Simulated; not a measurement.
# Ga3AsP2 (zincblende [001] superlattice): a band-gap study from PBEsol to G0W0 at the band limit, part 2 of 2

Aim: a best estimate of the quasiparticle gap of Ga3AsP2 (zincblende [001] superlattice), with each correction and its cost laid out.

Density functionals, hybrids, G0W0, plane waves, PAW. Known limits of the many-body steps: not at the basis limit; no spin-orbit coupling; coarse k mesh.

So far. Step 4 (HSE06): The gap stands +0.79 eV against PBEsol, and the conduction bottom moves to (0.000, 0.000, 0.500). Step 5 (G0W0, 4×4×2 mesh, 265 empty bands, screening to 60 eV …): The gap on the mesh goes from 1.25 eV to 1.71 eV, a correction of +0.46 eV. Between the two edge states, bare exchange in place of the xc potential would open the gap by 5.63 eV, and correlation takes back 5.19 eV.

## Step 6: G0W0, 4×4×2 mesh, 1047 empty bands, screening to 150 eV, PAW set soft_1 files

Level of this step: G0W0 on PBEsol, plane waves, PAW; PAW set soft_1.

Bands and screening cutoff are moved together, since each hides the error of the other.

input.yaml

```yaml
crystal:
  lattice:
    - [3.9000961645, 0.0, 0.0]
    - [0.0, 3.9000961645, 0.0]
    - [0.0, 0.0, 16.5097913006]
  atoms:
    - { symbol: Ga, position: [0.0, 0.0, 0.0406770084] }
    - { symbol: As, position: [0.5, 0.0, 0.1281726223] }
    - { symbol: Ga, position: [0.5, 0.5, 0.215535208] }
    - { symbol: As, position: [0.0, 0.5, 0.3028977937] }
    - { symbol: Ga, position: [0.0, 0.0, 0.3903934076] }
    - { symbol: P, position: [0.5, 0.0, 0.4716572027] }
    - { symbol: Ga, position: [0.5, 0.5, 0.5530310174] }
    - { symbol: P, position: [0.0, 0.5, 0.6342792214] }
    - { symbol: Ga, position: [0.0, 0.0, 0.715535208] }
    - { symbol: P, position: [0.5, 0.0, 0.7967911945] }
    - { symbol: Ga, position: [0.5, 0.5, 0.8780393986] }
    - { symbol: P, position: [0.0, 0.5, 0.9594132133] }
kpoints:
  mp_grid: { grid: [4, 4, 2] }
hamiltonian:
  xc: pbesol
  pseudopotentials: { kind: paw, paw: { folder: soft_1 }, xc_functional: pbe }
scf:
  occupations: { method: fixed }
gw:
  n_empty_bands: 1047
  ecut_chi: 150.0
  qp_bands: [v4, c4]
  qp_kpoints: band_edges
  screening: { model: contour_deformation }
```

On the command line:

```console
dft run input.yaml --threads 2 --pin off --max-ram 73728MiB --backend cuda --events-out ev --progress --plain --runs-dir out --devices 1 --max-vram 13GiB
```

Numbers of over 12 decimals in the logs are rounded to 6 here.

What it wrote:

```text
GPUs: using 1 of 1 available (devices: 1).
[...]
GPU FFT provider: cuFFT
GPU libraries: cuBLAS 13.8.2, cuFFT 12.4.0, cuSOLVER 12.3.4
Crystal: 12 atoms, lattice volume = 251.126 Å³
Basis set: ecut = 420 eV, 4943 PW (Γ)
Bands: 77, of which v1, the nominal top of the filled ones, is band 64 counted from 1 (63 counted from 0)
Symmetry: 8 space group operations
[...]
k-points: 12 of 32
[...]
GPU buffer pool allocated for 87480 grid points (all kernels)
[...]
SCF iter   1: F=—  HF=-35050.959198 eV  |F-HF|=—  |Δ(HF+E_count)|=         —  Δρ=4.54e-2  dr2=7.22e0  ethr=3.10e-3  ⟨swp⟩=5.5  Hψ=3099  notcnv=0  defer=107
[...]
SCF iter  11: F=-35049.594392 eV  HF=-35049.594392 eV  |F-HF|=1.32e-8  |Δ(HF+E_count)|=   2.49e-8  Δρ=1.84e-6  dr2=1.00e-8  ethr=4.45e-11  ⟨swp⟩=3.2  Hψ=2428  notcnv=0
SCF 1 converged in 11 iterations: F = -35049.594392 eV  dr2 = 1.00e-8
[...]
G₀W₀ screening: q 1/12
[... further progress lines ...]
SCF converged after 11 iterations
Free energy (F): -35049.594392 eV
[...]
Internal energy: -35049.594392 eV  (E = F + TS)
E sigma→0 (E₀):  -35049.594392 eV
Fermi energy:    7.397879 eV
[...]
--- Band table (eV; the first three rows and the last of 12) ---
  k-point 0: bands = [... 60 lower, 6.3607, 7.3345, 7.3979, 7.3979, 8.6439, 8.6797, 8.7330, 8.9017, ... 9 higher]
  k-point 1: bands = [... 60 lower, 6.8627, 6.8627, 7.1942, 7.1942, 8.6480, 8.6578, 9.1600, 9.2776, ... 9 higher]
  k-point 2: bands = [... 60 lower, 6.4245, 6.5111, 6.5577, 7.1659, 9.1947, 9.2408, 9.2930, 9.6721, ... 9 higher]
  k-point 11: bands = [... 60 lower, 4.3803, 4.4291, 4.4761, 4.4761, 9.2506, 9.2506, 9.4163, 9.4163, ... 9 higher]
[...]
bands read: the sum over 1111 bands ends inside a degenerate multiplet in 1 slot, whose members it reads at an even weight; the widest, k=0: bands 1111 to 1112 (counted from 1) at 1/2 each
[...]
0    61      6.3607   -16.4112     1.4664   -14.3806  0.7578     5.7909     5.7965  root
     0    62      7.3345   -16.7180     0.7980   -15.4086  0.7679     6.8200     6.8231  root
     0    63      7.3979   -17.0508     1.1073   -15.3993  0.7673     6.8496     6.8537  root
     0    64      7.3979   -17.0508     1.1073   -15.3993  0.7673     6.8496     6.8537  root
     0    65      8.6439   -11.0459    -3.9561   -15.3083  0.7789     8.9513     8.9502  root
     0    66      8.6797    -6.9389    -3.9004   -10.9206  0.7858     8.7611     8.7609  root
     0    67      8.7330    -7.8845    -3.9719   -12.0249  0.7808     8.9018     8.9015  root
     0    68      8.9017    -7.3421    -3.9527   -11.4150  0.7840     9.0220     9.0217  root
     1    61      6.8627   -16.8025     1.2912   -14.9564  0.7600     6.3030     6.3078  root
     1    62      6.8627   -16.8025     1.2912   -14.9564  0.7600     6.3030     6.3078  root
     1    63      7.1942   -16.6897     1.1374   -15.0129  0.7680     6.6505     6.6548  root
     1    64      7.1942   -16.6897     1.1374   -15.0129  0.7680     6.6505     6.6548  root
     1    65      8.6480    -7.4899    -3.9216   -11.5419  0.7829     8.7786     8.7783  root
     1    66      8.6578    -7.0753    -3.8928   -11.0585  0.7855     8.7483     8.7481  root
     1    67      9.1600    -7.4171    -4.0725   -11.6352  0.7789     9.3058     9.3055  root
     1    68      9.2776    -7.4155    -4.0846   -11.6459  0.7794     9.4236     9.4233  root
     2    61      6.4245   -16.6190     1.4780   -14.5701  0.7576     5.8480     5.8536  root
     2    62      6.5111   -16.2953     1.1170   -14.6491  0.7631     5.9778     5.9819  root
     2    63      6.5577   -16.2727     1.1075   -14.6352  0.7638     6.0235     6.0277  root
     2    64      7.1659   -16.8985     1.2056   -15.1415  0.7666     6.6099     6.6145  root
     2    65      9.1947    -8.9441    -4.0084   -13.1547  0.7779     9.3975     9.3969  root
     2    66      9.2408    -8.6401    -4.0278   -12.8647  0.7792     9.4381     9.4376  root
     2    67      9.2930    -8.9025    -4.0310   -13.1369  0.7783     9.4970     9.4964  root
     2    68      9.6721    -7.9772    -4.1909   -12.3384  0.7747     9.8428     9.8423  root
[...]
11    61      4.3803   -15.6798     2.0896   -13.0032  0.7347     3.7854     3.7933  root
    11    62      4.4291   -15.6532     2.0610   -13.0017  0.7365     3.8318     3.8387  root
    11    63      4.4761   -15.4172     1.9576   -12.8756  0.7408     3.8836     3.8922  root
    11    64      4.4761   -15.4172     1.9576   -12.8756  0.7408     3.8836     3.8922  root
    11    65      9.2506    -7.2471    -3.8587   -11.1655  0.7863     9.3103     9.3102  root
    11    66      9.2506    -7.2471    -3.8587   -11.1655  0.7863     9.3103     9.3102  root
    11    67      9.4163    -7.1547    -3.8860   -11.0877  0.7860     9.4634     9.4634  root
    11    68      9.4163    -7.1547    -3.8860   -11.0877  0.7860     9.4634     9.4634  root
```

The job ended after 88 s (1 × NVIDIA H100 80GB HBM3 (shared by 6 runs) with 2 threads of AMD EPYC 7R13 (Zen 3), shared host; peak memory 4.5 GiB).

This step gave:

* bands summed: 1111
* RPA ε∞ on this mesh (eigenvalues): 12.83, 16.91, 16.91
* plane waves in the screening matrix: 1045
* q-points in the mesh: 32
* G0W0 gap on the mesh: 1.894 eV
* k of the valence top: 0, 0, 0
* k of the conduction bottom: 0, 0, -0.5
* starting gap on the mesh: 1.246 eV
* Z at the valence top: 0.7673
* Z at the conduction bottom: 0.7855
* least direct G0W0 gap on the computed points: 1.907 eV

Against the run with 4×4×2 mesh, 265 empty bands, screening to 60 eV, PAW set soft_1 files, the gap moves by +0.19 eV.

Limits: finite bands, cutoff and mesh; no spin-orbit coupling; coarse k mesh. v1 is the top filled band, c1 the lowest empty one. Levels before and after the correction, in eV, zero at the valence-band top of each column:

```
           conduction bottom  valence top
Kohn-Sham               1.25         0.00
     G0W0               1.89         0.00
```

```csv
,level,occupation,energy (eV)
Kohn-Sham,Γ v3,2,-0.063
Kohn-Sham,Γ v2-v1,2,0.000
Kohn-Sham,Γ c1,0,1.246
Kohn-Sham,Γ c2,0,1.282
Kohn-Sham,Γ c3,0,1.335
Kohn-Sham,(0 0 -0.5) v3,2,-0.535
Kohn-Sham,(0 0 -0.5) v2-v1,2,-0.204
Kohn-Sham,(0 0 -0.5) c1,0,1.250
Kohn-Sham,(0 0 -0.5) c2,0,1.260
Kohn-Sham,(0 0 -0.5) c3,0,1.762
G0W0,Γ v3,2,-0.031
G0W0,Γ v2-v1,2,0.000
G0W0,Γ c1,0,2.097
G0W0,Γ c2,0,1.907
G0W0,Γ c3,0,2.048
G0W0,(0 0 -0.5) v3,2,-0.546
G0W0,(0 0 -0.5) v2-v1,2,-0.199
G0W0,(0 0 -0.5) c1,0,1.925
G0W0,(0 0 -0.5) c2,0,1.894
G0W0,(0 0 -0.5) c3,0,2.452
```

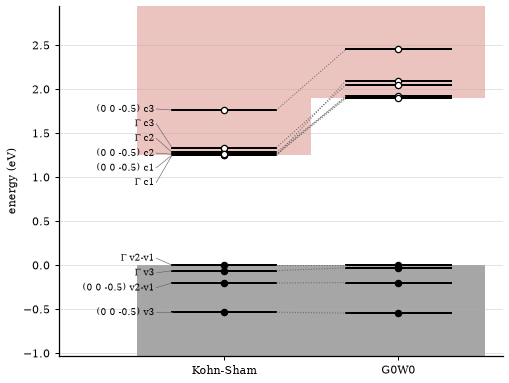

Levels before and after the correction. Shaded: valence and conduction bands. Filled marks are occupied levels, open marks empty ones.

The parts of the quasiparticle energy at the two band edges (eV; QP = start + Σx + Σc − Vxc):

```
       run               edge  start      Σx     Σc     Vxc     Z    QP
 329 bands        valence top   7.40  -17.05   1.51  -15.40  0.77  7.26
 329 bands  conduction bottom   8.66   -7.08  -3.67  -11.06  0.79  8.97
1111 bands        valence top   7.40  -17.05   1.11  -15.40  0.77  6.85
1111 bands  conduction bottom   8.66   -7.08  -3.89  -11.06  0.79  8.75
```

## Step 7: The ladder

Times are wall times on 1 × NVIDIA H100 80GB HBM3 (shared by 6 runs) with 2 threads of AMD EPYC 7R13 (Zen 3), shared host, good to a factor of about two. G0W0 rows are gaps on the mesh, lowered by the amount that the mesh misses the start's edges, a rough step that assumes the same correction there.

```csv
level,gap (eV),least direct gap (eV),time
PBEsol,1.25,1.25,7.5 s
PBEsol+SOC,1.18,1.18,7.9 s
HSE06,2.04,2.06,56 s
G0W0@PBEsol (265 empty bands),1.71,-,22 s
G0W0@PBEsol (1047 empty bands),1.89,-,88 s
```

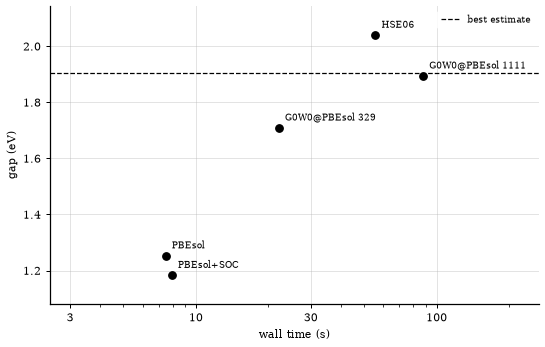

Result against wall time.

## Step 8: Adding up the best estimate

```csv
term,eV,running total (eV)
"G0W0 on the mesh, top rung",1.894,1.894
"to the limit, by a line in one over the bands through the two top rungs",+0.078,1.972
"spin-orbit change, from PBEsol",−0.070,1.903
```

## Step 9: What came out

* PBEsol gap: 1.25 eV, direct
* HSE06: 2.04 eV
* G0W0, top rung on the mesh: 1.89 eV
* best estimate, G0W0@PBEsol with spin-orbit change: 1.90 eV
* GW settings of the top rung: 4×4×2 mesh, 1047 empty bands, screening to 150 eV, PAW set soft_1 files
* known limits: one-shot GW, static lattice; one k mesh, untested; coarse k mesh

**Reading.** The best estimate for G0W0@PBEsol is 1.90 eV, direct by PBEsol+SOC, against 1.18 eV at the start (both with spin-orbit coupling). The limit rests on the two highest rungs, unchecked by another pair. Among the functionals HSE06 comes nearest: +0.07 eV from the estimate without its spin-orbit term (1.97 eV). All runs took 3 min, 61 % of it in G0W0. The 4×4×2 mesh is coarse for this cell (its supercell is 16 Å along the shortest edge). The RPA ε∞ on it, from the PBEsol start, is 12.83 and 16.91; such meshes misread the long-range screening, most where the gap is narrow.

[Paths, hosts, dates, memory and timing lines, banners, echoed tables and standing remarks are left out of the program output.]

[Logs are printed without paths, hosts, clocks, repeated set-up lines and the standing remarks that a program may print on its own settings, such as how far it seeks lower states.]

[Runs of the session that timed out or met a known fault of the program may be left out.]

[Cells called generated may have been cut or substituted from an entry of the Crystallography Open Database or the Materials Project.]

[Hosts, paths, dates, database ids (printed as entryN), source tags and the programs' standing remarks are cut or masked in the printed files.]
